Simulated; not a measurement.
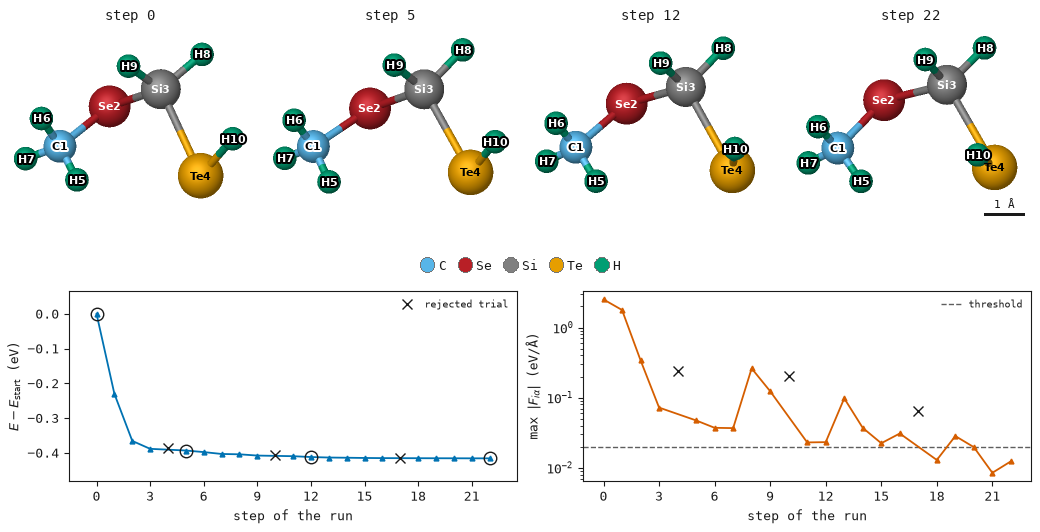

Frames of a relaxation of CH6SeSiTe, marked on the history of the run. The picture is a ball-and-stick view, seen at a tilt.

The run was meant to prepare an end point of a later path (hydrogen shift) calculation, from a guessed geometry; whether the relaxed structure still is that end point isn't judged here.

These are results of RKS revPBE/def2-SVP, not measurements. Settings: no spin polarisation; force threshold 0.02 eV/Å; at most 50 steps.

Question: Describe the path.

Answer: Over 19 accepted moves (22 points after the start) the energy falls by 0.416 eV. The largest force component goes from 2.5 to 0.012 eV/Å. The line search rejected the trial steps at points 4, 10, 17 of the run, counted from 0. The atom that moves furthest after the best rigid fit is H10 (1.01 Å). Largest moves by element: H 1.01 Å, Te 0.42 Å, Si 0.24 Å, Se 0.24 Å, C 0.12 Å. Near-neighbour distances that change, for instance: Te4–H10 1.793 → 1.684 Å, Si3–H9 1.423 → 1.507 Å, C1–H6 1.177 → 1.106 Å, Si3–H8 1.436 → 1.504 Å. Bond angles that change, for instance: Te4–Si3–H9 112.6° → 105.7°, Se2–Si3–Te4 107.2° → 113.9°, C1–Se2–Si3 92.3° → 99.0°. Among other motions, groups turn about Si3–Te4 by about 60°. Cost: 65 s on 2 threads of Arm Neoverse V1, on a shared host, peak memory 0.17 GiB. From step 0 to 5: Te4 moves most (0.27 Å), energy −0.393 eV. From step 5 to 12: H10 moves most (0.56 Å), energy −0.019 eV. From step 12 to 22: H10 moves most (0.46 Å), energy −0.004 eV.

```tsv
step	E − E(0), eV	largest force component, eV/Å	note
0	0.0000	2.5222	
1	-0.2303	1.7818	
2	-0.3655	0.3415	
3	-0.3883	0.0722	
4	-0.3857	0.2367	rejected
5	-0.3932	0.0473	
6	-0.3977	0.0371	
7	-0.4031	0.0367	
8	-0.4041	0.2612	
9	-0.4077	0.1235	
10	-0.4065	0.2046	rejected
11	-0.4095	0.0230	
12	-0.4119	0.0232	
13	-0.4133	0.0977	
14	-0.4139	0.0370	
15	-0.4146	0.0224	
16	-0.4150	0.0308	
17	-0.4149	0.0652	rejected
18	-0.4153	0.0129	
19	-0.4154	0.0283	
20	-0.4155	0.0197	
21	-0.4156	0.0085	
22	-0.4157	0.0123
```
